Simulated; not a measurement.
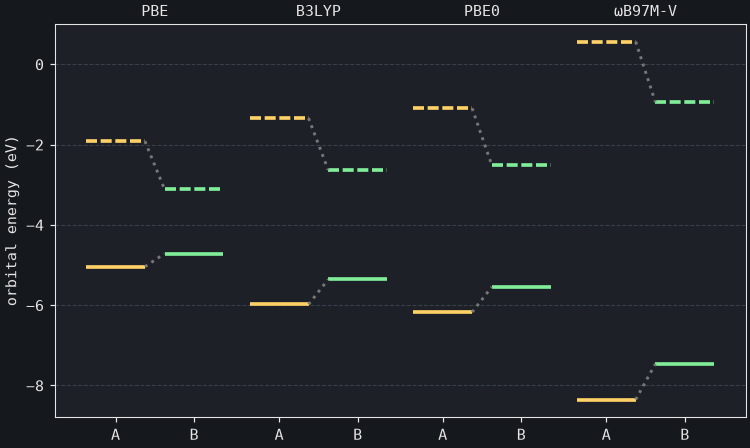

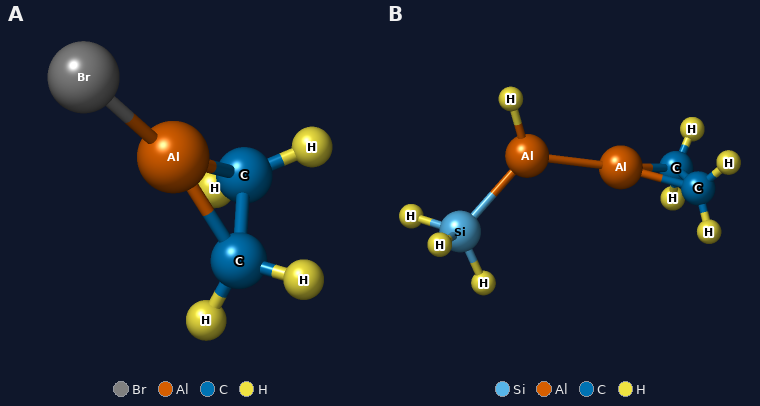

One change: A, C₂H₄AlBr (SMILES [Br][Al]1[CH2][CH2]1), becomes B, C₂H₈Al₂Si (SMILES [SiH3][AlH][Al]1[CH2][CH2]1). Br on Al is replaced by AlSiH₄ (bound through Al). HOMO (solid) and LUMO (dashed) computed in def2-TZVPP at PBE0-D4/def2-TZVP geometries, both minima by their frequencies, gas phase. Empty levels above zero depend strongly on the basis.

**What does the change do to HOMO and LUMO?**

PBE: the HOMO rises by 0.33 eV, the LUMO falls by 1.20 eV, and the separation goes from 3.12 to 1.60 eV. B3LYP: the HOMO rises by 0.62 eV, the LUMO falls by 1.29 eV, and the separation goes from 4.64 to 2.73 eV. PBE0: the HOMO rises by 0.63 eV, the LUMO falls by 1.41 eV, and the separation goes from 5.08 to 3.04 eV. ωB97M-V: the HOMO rises by 0.89 eV, the LUMO falls by 1.50 eV, and the separation goes from 8.91 to 6.52 eV.

**Do the functionals agree on the effect?**

They agree on the direction for both levels; the HOMO shift lies between 0.33 and 0.89 eV and the LUMO shift between −1.50 and −1.20 eV, while the separations themselves differ by up to 5.8 eV between functionals.

Caveats: one conformer of each flexible molecule.
